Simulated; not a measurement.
# Run report: GeH₄BrClO₃, nudged elastic band

System: GeH₄BrClO₃.
Method: RHF/def2-SVP.

It belongs to a series of runs on one base structure; here: band between the two ends. Figures and captions count atoms from 1; the log counts them from 0 in places.

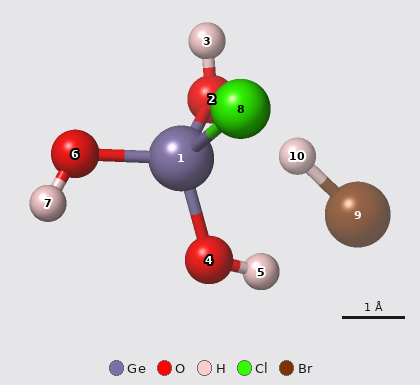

Fig. 1: The input geometry (ball-and-stick view, seen at a tilt; atoms are numbered from 1 in the order of the input). Sticks mark near contacts.

Input file:
```yaml
crystal:
  periodic: [false, false, false]
  atoms:
    - { symbol: Ge, position_ang: [-0.437116, -0.172164, -0.068979] }
    - { symbol: O, position_ang: [-0.439788, 0.57581, 1.505828] }
    - { symbol: H, position_ang: [-1.126294, 0.332714, 2.110409] }
    - { symbol: O, position_ang: [1.026077, 0.24489, -0.880909] }
    - { symbol: H, position_ang: [1.838447, 0.255658, -0.394128] }
    - { symbol: O, position_ang: [-1.769244, 0.397301, -1.00896] }
    - { symbol: H, position_ang: [-1.611028, 0.561201, -1.927391] }
    - { symbol: Cl, position_ang: [-0.612029, -2.286366, 0.207422] }
    - { symbol: Br, position_ang: [2.860077, 1.507049, 2.23547] }
    - { symbol: H, position_ang: [1.451499, 1.373307, 2.214939] }
basis:
  gaussian: { orbitals: def2-SVP }
hamiltonian:
  xc: hf
neb:
  order_check: false
  images: 5
  f_tol: 0.05
  max_iterations: 60
  final_atoms:
    - { symbol: Ge, position_ang: [-0.62447935, 0.7029914, -0.31905218] }
    - { symbol: O, position_ang: [1.57196656, -0.45262154, 2.15224154] }
    - { symbol: H, position_ang: [0.86837919, -0.91337162, 2.58755118] }
    - { symbol: O, position_ang: [0.90550603, -0.04490132, -0.57463879] }
    - { symbol: H, position_ang: [1.37564532, -0.27793194, 0.22309157] }
    - { symbol: O, position_ang: [-1.38806353, 0.89760805, -1.85795836] }
    - { symbol: H, position_ang: [-1.02068963, 0.38746253, -2.56648454] }
    - { symbol: Cl, position_ang: [-1.8446305, -0.53459241, 0.94892541] }
    - { symbol: Br, position_ang: [-0.45968636, 2.75032954, 0.68484421] }
    - { symbol: H, position_ang: [1.79665327, 0.2744273, 2.71518097] }
  initial_path:
    images:
      - { positions_ang: [[-0.437116, -0.172164, -0.068979], [-0.439788, 0.57581, 1.505828], [-1.126294, 0.332714, 2.110409], [1.026077, 0.24489, -0.880909], [1.838447, 0.255658, -0.394128], [-1.769244, 0.397301, -1.00896], [-1.611028, 0.561201, -1.927391], [-0.612029, -2.286366, 0.207422], [2.860077, 1.507049, 2.23547], [1.451499, 1.373307, 2.214939]] }
      - { positions_ang: [[-0.27705012, -0.13717839, -0.03109143], [-0.33471682, 0.47680681, 1.71372755], [-1.09954186, 0.22487742, 2.22125711], [1.26813625, 0.13777273, -0.72583051], [1.93040202, -0.16857828, -0.37912623], [-1.44545649, 0.67023922, -0.9510625], [-1.64909008, 0.67501312, -1.64624898], [-0.69744875, -2.1999276, -0.01342209], [2.34062498, 1.75447847, 1.69937832], [1.14474187, 1.35589652, 2.10611974]] }
      - { positions_ang: [[-0.11698424, -0.10219279, 0.00679613], [-0.22964564, 0.37780361, 1.92162711], [-1.07278971, 0.11704084, 2.33210523], [1.5101955, 0.03065547, -0.57075202], [2.02235703, -0.59281457, -0.36412445], [-1.12166898, 0.94317743, -0.89316499], [-1.68715215, 0.78882524, -1.36510696], [-0.7828685, -2.1134892, -0.23426618], [1.82117296, 2.00190794, 1.16328665], [0.83798475, 1.33848603, 1.99730048]] }
      - { positions_ang: [[0.04308164, -0.06720718, 0.0446837], [-0.12457447, 0.27880042, 2.12952666], [-1.04603757, 0.00920426, 2.44295334], [1.75225475, -0.0764618, -0.41567353], [2.11431205, -1.01705085, -0.34912268], [-0.79788147, 1.21611565, -0.83526749], [-1.72521423, 0.90263736, -1.08396494], [-0.86828825, -2.0270508, -0.45511027], [1.30172093, 2.24933741, 0.62719497], [0.53122762, 1.32107555, 1.88848122]] }
      - { positions_ang: [[-0.17943869, 0.18952568, -0.07656159], [0.44093921, 0.0349931, 2.13709829], [-0.40789865, -0.29832104, 2.49115262], [1.47000518, -0.06594164, -0.46866195], [1.8680898, -0.77067788, -0.1583846], [-0.99460883, 1.10994645, -1.17616445], [-1.4903727, 0.73091242, -1.57813814], [-1.19373567, -1.52956467, 0.01290162], [0.71458517, 2.41633479, 0.64641138], [0.95303617, 0.9721928, 2.1640478]] }
      - { positions_ang: [[-0.40195902, 0.44625854, -0.19780689], [1.00645289, -0.20881422, 2.14466991], [0.23024027, -0.60584633, 2.5393519], [1.1877556, -0.05542148, -0.52165037], [1.62186756, -0.52430491, 0.03235349], [-1.19133618, 1.00377725, -1.51706141], [-1.25553116, 0.55918748, -2.07231134], [-1.51918309, -1.03207854, 0.48091352], [0.12744941, 2.58333216, 0.66562779], [1.37484472, 0.62331005, 2.43961439]] }
      - { positions_ang: [[-0.62447935, 0.7029914, -0.31905218], [1.57196656, -0.45262154, 2.15224154], [0.86837919, -0.91337162, 2.58755118], [0.90550603, -0.04490132, -0.57463879], [1.37564532, -0.27793194, 0.22309157], [-1.38806353, 0.89760805, -1.85795836], [-1.02068963, 0.38746253, -2.56648454], [-1.8446305, -0.53459241, 0.94892541], [-0.45968636, 2.75032954, 0.68484421], [1.79665327, 0.2744273, 2.71518097]] }
```

Run as:
```bash
dft run input.yaml --threads 4 --pin off --max-ram 5120MiB --backend cpu --events-out ev --progress --plain --runs-dir out
```

Output:
```
Engine: dft, aarch64-unknown-linux-gnu
Functional definition: HF
  exchange = exact_x
  correlation = 0
1470 factors; integrals over basis functions are off by at most 4.2e-4 eV
mean field evaluation 1: about -145125.2316 eV, gradient 5.1e1 eV
mean field evaluation 2: about -145125.2903 eV, gradient 5.1e1 eV
mean field evaluation 4: about -145130.1244 eV, gradient 3.2e0 eV
mean field evaluation 8: about -145130.1608 eV, gradient 1.5e-4 eV
mean field -145130.16080302 eV, -5333.4350367549 hartree, gradient 2.2e-5 eV, S^2 0.000000; 0 other end points of the search recorded, 0 dependent functions left out
the calculation of the forces begins
reference -145130.16080302 eV, -5333.4350367549 hartree; 56, 56 occupied and 88, 88 virtual orbitals, 1470 factors
1465 factors; integrals over basis functions are off by at most 9.3e-4 eV
mean field evaluation 16: about -145130.6231 eV, gradient 1.1e0 eV
mean field -145130.62842849 eV, -5333.4522216738 hartree, gradient 3.0e-5 eV, S^2 0.000000; 0 other end points of the search recorded, 0 dependent functions left out
[... from here on the field's lines of each further geometry are left out, up to the last ...]
NEB iter   1: max|band force component| = 2.987e1 eV/Å  barrier→ = 5.1947 eV  barrier← = 5.6623 eV  Δτ_max = 0.1983 Å  (248 SCF iters)
NEB iter   2: max|band force component| = 3.400e0 eV/Å  barrier→ = 2.3017 eV  barrier← = 2.7693 eV  Δτ_max = 0.2000 Å  (189 SCF iters)
NEB iter   3: max|band force component| = 2.057e0 eV/Å  barrier→ = 1.7449 eV  barrier← = 2.2125 eV  Δτ_max = 0.2000 Å  (181 SCF iters)
NEB iter   4: max|band force component| = 2.180e0 eV/Å  barrier→ = 1.5671 eV  barrier← = 2.0347 eV  Δτ_max = 0.0999 Å  (164 SCF iters)
NEB iter   5: max|band force component| = 2.469e0 eV/Å  barrier→ = 1.3890 eV  barrier← = 1.8567 eV  Δτ_max = 0.0502 Å  (170 SCF iters)
NEB iter   6: max|band force component| = 1.632e0 eV/Å  barrier→ = 1.1893 eV  barrier← = 1.6570 eV  Δτ_max = 0.0503 Å  (172 SCF iters)
NEB iter   7: max|band force component| = 5.644e-1 eV/Å  barrier→ = 1.0788 eV  barrier← = 1.5465 eV  Δτ_max = 0.0500 Å  (173 SCF iters)
NEB iter   8: max|band force component| = 5.144e-1 eV/Å  barrier→ = 1.0231 eV  barrier← = 1.4907 eV  Δτ_max = 0.0500 Å  (173 SCF iters)
NEB iter   9: max|band force component| = 6.713e-1 eV/Å  barrier→ = 0.9421 eV  barrier← = 1.4097 eV  CI = image 3  Δτ_max = 0.0501 Å  (174 SCF iters)
NEB iter  10: max|band force component| = 7.856e-1 eV/Å  barrier→ = 0.9606 eV  barrier← = 1.4283 eV  CI = image 3  Δτ_max = 0.0998 Å  (173 SCF iters)
NEB iter  11: max|band force component| = 1.019e0 eV/Å  barrier→ = 1.1077 eV  barrier← = 1.5753 eV  CI = image 3  Δτ_max = 0.2000 Å  (173 SCF iters)
NEB iter  12: max|band force component| = 7.641e-1 eV/Å  barrier→ = 1.3426 eV  barrier← = 1.8103 eV  CI = image 3  Δτ_max = 0.2000 Å  (170 SCF iters)
NEB iter  13: max|band force component| = 8.661e-1 eV/Å  barrier→ = 1.3416 eV  barrier← = 1.8093 eV  CI = image 3  Δτ_max = 0.0981 Å  (178 SCF iters)
NEB iter  14: max|band force component| = 4.139e-1 eV/Å  barrier→ = 1.2979 eV  barrier← = 1.7656 eV  CI = image 3  Δτ_max = 0.1014 Å  (169 SCF iters)
NEB iter  15: max|band force component| = 4.280e-1 eV/Å  barrier→ = 1.2881 eV  barrier← = 1.7557 eV  CI = image 3  Δτ_max = 0.0502 Å  (176 SCF iters)
NEB iter  16: max|band force component| = 3.618e-1 eV/Å  barrier→ = 1.2789 eV  barrier← = 1.7465 eV  CI = image 3  Δτ_max = 0.0728 Å  (174 SCF iters)
NEB iter  17: max|band force component| = 1.857e-1 eV/Å  barrier→ = 1.2691 eV  barrier← = 1.7367 eV  CI = image 3  Δτ_max = 0.1017 Å  (172 SCF iters)
NEB iter  18: max|band force component| = 3.583e-1 eV/Å  barrier→ = 1.2662 eV  barrier← = 1.7338 eV  CI = image 3  Δτ_max = 0.0506 Å  (169 SCF iters)
NEB iter  19: max|band force component| = 1.275e-1 eV/Å  barrier→ = 1.2639 eV  barrier← = 1.7315 eV  CI = image 3  Δτ_max = 0.0501 Å  (174 SCF iters)
NEB iter  20: max|band force component| = 8.976e-2 eV/Å  barrier→ = 1.2618 eV  barrier← = 1.7294 eV  CI = image 3  Δτ_max = 0.0502 Å  (175 SCF iters)
NEB iter  21: max|band force component| = 1.481e-1 eV/Å  barrier→ = 1.2608 eV  barrier← = 1.7284 eV  CI = image 3  Δτ_max = 0.0249 Å  (166 SCF iters)
NEB iter  22: max|band force component| = 7.170e-2 eV/Å  barrier→ = 1.2602 eV  barrier← = 1.7278 eV  CI = image 3  Δτ_max = 0.0250 Å  (177 SCF iters)
NEB iter  23: max|band force component| = 5.016e-2 eV/Å  barrier→ = 1.2597 eV  barrier← = 1.7274 eV  CI = image 3  Δτ_max = 0.0251 Å  (168 SCF iters)
NEB iter  24: max|band force component| = 1.404e-1 eV/Å  barrier→ = 1.2594 eV  barrier← = 1.7270 eV  CI = image 3  Δτ_max = 0.0125 Å  (170 SCF iters)
NEB iter  25: max|band force component| = 2.087e-2 eV/Å  barrier→ = 1.2594 eV  barrier← = 1.7270 eV  CI = image 3  Δτ_max = 0.0115 Å  (168 SCF iters)
the calculation of the forces begins
reference -145130.46524987 eV, -5333.4462249703 hartree; 56, 56 occupied and 88, 88 virtual orbitals, 1470 factors
1472 factors; integrals over basis functions are off by at most 9.4e-4 eV
mean field evaluation 1024: about -145128.9014 eV, gradient 2.1e-5 eV
mean field -145128.90144130 eV, -5333.3887560651 hartree, gradient 2.1e-5 eV, S^2 0.000000; 1 other end points of the search recorded, 0 dependent functions left out
the calculation of the forces begins
reference -145128.90144130 eV, -5333.3887560651 hartree; 56, 56 occupied and 88, 88 virtual orbitals, 1472 factors
NEB iter  26: max|band force component| = 2.086e-2 eV/Å  barrier→ = 1.2594 eV  barrier← = 1.7270 eV  CI = image 3  Δτ_max = 0.0000 Å  (211 SCF iters)
```

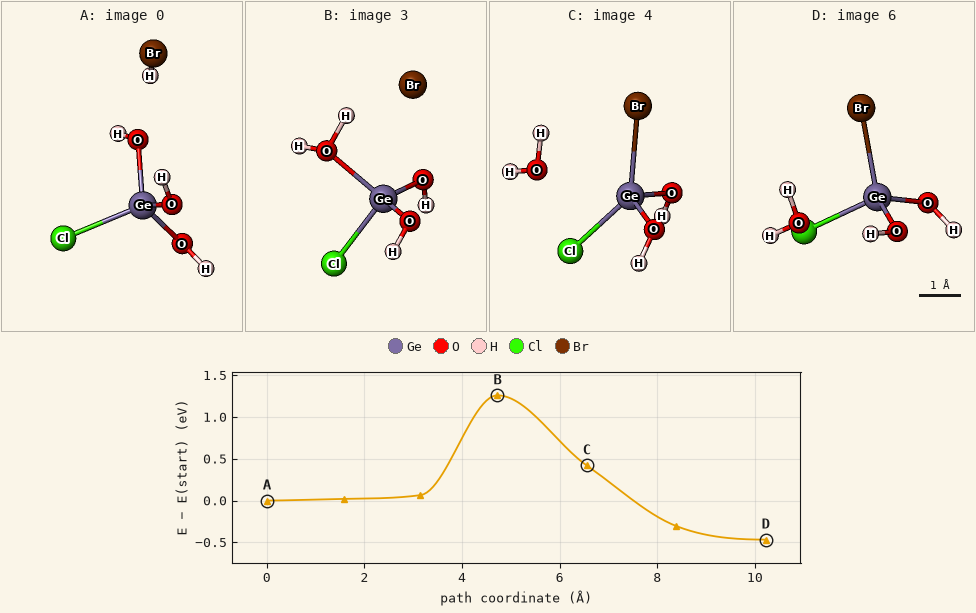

Fig. 2: Images of the last band (counted from 0; ball-and-stick, seen at a tilt) above the energy along the path; the line is a cubic interpolation that uses the forces. The highest image is number 3, 1.259 eV above the start and 1.727 eV above the end (the climbing image); the end lies 0.468 eV below the start. The path is 10.22 Å long. The band converged in 26 iterations.

```
Total energy: -145128.90144130 eV, -5333.3887560651 hartree
Atom 0 at     0.094857     0.034721    -0.007181 Å, force     0.009064     0.006399     0.014921 eV/Å
Atom 1 at    -0.010071     0.262261     1.842260 Å, force    -0.014794     0.009514    -0.017935 eV/Å
Atom 2 at    -0.819775     0.084585     2.313178 Å, force    -0.001255    -0.003376     0.001992 eV/Å
Atom 3 at     1.698418    -0.264149    -0.519240 Å, force     0.007544    -0.013997    -0.007684 eV/Å
Atom 4 at     1.984498    -1.167305    -0.500186 Å, force    -0.000762     0.000694    -0.000126 eV/Å
Atom 5 at    -0.939939     1.113657    -0.844250 Å, force    -0.004713     0.009603     0.000855 eV/Å
Atom 6 at    -1.589286     0.705070    -1.401035 Å, force     0.000807    -0.001344     0.000557 eV/Å
Atom 7 at    -0.925677    -1.875730    -0.048827 Å, force     0.001428    -0.002657     0.000492 eV/Å
Atom 8 at     1.276129     2.677981     1.169555 Å, force    -0.008363     0.005173    -0.007121 eV/Å
Atom 9 at     0.411446     1.218308     1.989428 Å, force     0.011044    -0.010009     0.014048 eV/Å
Dipole moment:    -0.846260    -1.340197     0.059514 e Å
this run last wrote the band of iteration 26 to [file]; this run last wrote the band within `neb.f_tol` of iteration 25 to [file]
```

The last band as extended XYZ (Å, eV, eV/Å):
```
10
Properties=species:S:1:pos:R:3:forces:R:3 image=0 energy=-145130.16080
Ge   -0.4371   -0.1722   -0.0690   -0.0114   0.0020  -0.0128
O    -0.4398    0.5758    1.5058    0.0106  -0.0105   0.0005
H    -1.1263    0.3327    2.1104   -0.0048   0.0035  -0.0021
O     1.0261    0.2449   -0.8809    0.0004   0.0029   0.0032
H     1.8384    0.2557   -0.3941    0.0052   0.0024  -0.0006
O    -1.7692    0.3973   -1.0090    0.0002  -0.0020  -0.0016
H    -1.6110    0.5612   -1.9274   -0.0039   0.0058  -0.0030
Cl   -0.6120   -2.2864    0.2074    0.0040  -0.0022   0.0132
Br    2.8601    1.5070    2.2355   -0.0094  -0.0037  -0.0020
H     1.4515    1.3733    2.2149    0.0090   0.0018   0.0053
10
Properties=species:S:1:pos:R:3:forces:R:3 image=1 energy=-145130.14123
Ge   -0.4252   -0.2966   -0.0894   -0.0088   0.0010   0.0106
O    -0.2012    0.3285    1.5219    0.0013  -0.0015  -0.0065
H    -0.8338    0.0861    2.1832    0.0004   0.0018   0.0011
O     1.0530   -0.1294   -0.9648    0.0042   0.0056  -0.0059
H     1.8586   -0.4452   -0.5830   -0.0019   0.0037   0.0058
O    -1.6426    0.5895   -0.9317    0.0019  -0.0089  -0.0080
H    -1.4357    0.8784   -1.8089   -0.0034   0.0028  -0.0013
Cl   -1.0142   -2.3441    0.0984    0.0004  -0.0006   0.0018
Br    2.4795    2.4517    2.4395    0.0048  -0.0028   0.0020
H     1.3422    1.6705    2.1286    0.0011  -0.0010   0.0003
10
Properties=species:S:1:pos:R:3:forces:R:3 image=2 energy=-145130.09611
Ge   -0.2297   -0.3185    0.0055   -0.0189  -0.0201  -0.0002
O    -0.0363    0.0573    1.6936   -0.0039  -0.0115  -0.0122
H    -0.7861   -0.0588    2.2598   -0.0021  -0.0083  -0.0046
O     1.3156   -0.3582   -0.7601   -0.0263  -0.0059  -0.0113
H     1.9317   -1.0291   -0.5058    0.0016   0.0129   0.0079
O    -1.2143    0.9021   -0.7099   -0.0203  -0.0264   0.0046
H    -1.3290    0.9024   -1.6483    0.0217   0.0100  -0.0226
Cl   -1.1784   -2.2346   -0.1494   -0.0132  -0.0310  -0.0042
Br    1.6877    3.0812    1.8227    0.0253   0.0346   0.0432
H     1.0194    1.8455    1.9855    0.0361   0.0457  -0.0007
10
Properties=species:S:1:pos:R:3:forces:R:3 image=3 energy=-145128.90144
Ge    0.0949    0.0347   -0.0072    0.0091   0.0064   0.0149
O    -0.0101    0.2623    1.8423   -0.0148   0.0095  -0.0179
H    -0.8198    0.0846    2.3132   -0.0013  -0.0034   0.0020
O     1.6984   -0.2641   -0.5192    0.0075  -0.0140  -0.0077
H     1.9845   -1.1673   -0.5002   -0.0008   0.0007  -0.0001
O    -0.9399    1.1137   -0.8442   -0.0047   0.0096   0.0009
H    -1.5893    0.7051   -1.4010    0.0008  -0.0013   0.0006
Cl   -0.9257   -1.8757   -0.0488    0.0014  -0.0027   0.0005
Br    1.2761    2.6780    1.1696   -0.0084   0.0052  -0.0071
H     0.4114    1.2183    1.9894    0.0110  -0.0100   0.0140
10
Properties=species:S:1:pos:R:3:forces:R:3 image=4 energy=-145129.74030
Ge    0.1094    0.4853   -0.2198    0.0058   0.1200  -0.0628
O     0.4311    0.0167    2.3421    0.0953  -0.0435   0.1410
H    -0.3956   -0.2568    2.7142    0.0718  -0.0658   0.0884
O     1.6550   -0.1150   -0.7140   -0.0023   0.0096  -0.0187
H     1.7870   -1.0516   -0.6871   -0.0508  -0.0005  -0.0030
O    -0.9499    1.0988   -1.4576    0.0374  -0.0151  -0.1787
H    -1.6639    0.5219   -1.6845    0.0178  -0.0186  -0.1301
Cl   -1.0462   -1.3198    0.2570   -0.0590   0.1682   0.0775
Br    0.6161    2.5447    0.7361   -0.1548  -0.0613  -0.1048
H     0.6375    0.8653    2.7075    0.0390  -0.0929   0.1913
10
Properties=species:S:1:pos:R:3:forces:R:3 image=5 energy=-145130.46525
Ge   -0.2001    0.5754   -0.3894   -0.0559   0.0107  -0.0456
O     1.0930   -0.2555    2.3184    0.0851  -0.0504   0.0102
H     0.3016   -0.6470    2.6607    0.0671  -0.0345  -0.0074
O     1.3185   -0.1470   -0.7631   -0.0489  -0.0221   0.0274
H     1.7809   -0.5157   -0.0219    0.0142   0.0541   0.1117
O    -1.0087    1.0172   -1.8528    0.0293  -0.0124  -0.0844
H    -1.7730    0.5049   -2.0724    0.0050   0.0030  -0.0684
Cl   -1.5045   -0.8531    0.5696   -0.0756   0.0804   0.0406
Br    0.0177    2.5174    0.8108   -0.0703   0.0004   0.0090
H     1.1552    0.5928    2.7337    0.0500  -0.0293   0.0070
10
Properties=species:S:1:pos:R:3:forces:R:3 image=6 energy=-145130.62843
Ge   -0.6245    0.7030   -0.3191   -0.0120  -0.0243  -0.0051
O     1.5720   -0.4526    2.1522   -0.0008   0.0095   0.0146
H     0.8684   -0.9134    2.5876    0.0014  -0.0034  -0.0020
O     0.9055   -0.0449   -0.5746   -0.0006   0.0050   0.0030
H     1.3756   -0.2779    0.2231   -0.0042   0.0025  -0.0082
O    -1.3881    0.8976   -1.8580    0.0045  -0.0017   0.0041
H    -1.0207    0.3875   -2.5665    0.0027   0.0015   0.0033
Cl   -1.8446   -0.5346    0.9489    0.0074   0.0113  -0.0050
Br   -0.4597    2.7503    0.6848    0.0015   0.0076   0.0041
H     1.7967    0.2744    2.7152    0.0001  -0.0080  -0.0088
```

Results in brief:

```json
{"quantity": "outcome", "value": "converged"}
{"quantity": "highest image above the start", "value": "1.259 eV"}
{"quantity": "highest image above the end", "value": "1.727 eV"}
{"quantity": "hardware", "value": "4 threads of Arm Neoverse V2, 24 GiB of memory available, shared host"}
{"quantity": "wall time", "value": "4.9 min (CPU time 18 min)"}
{"quantity": "peak memory", "value": "0.44 GiB"}
```

Notes:

Whether the highest image is a saddle point, and of what order, was not checked.
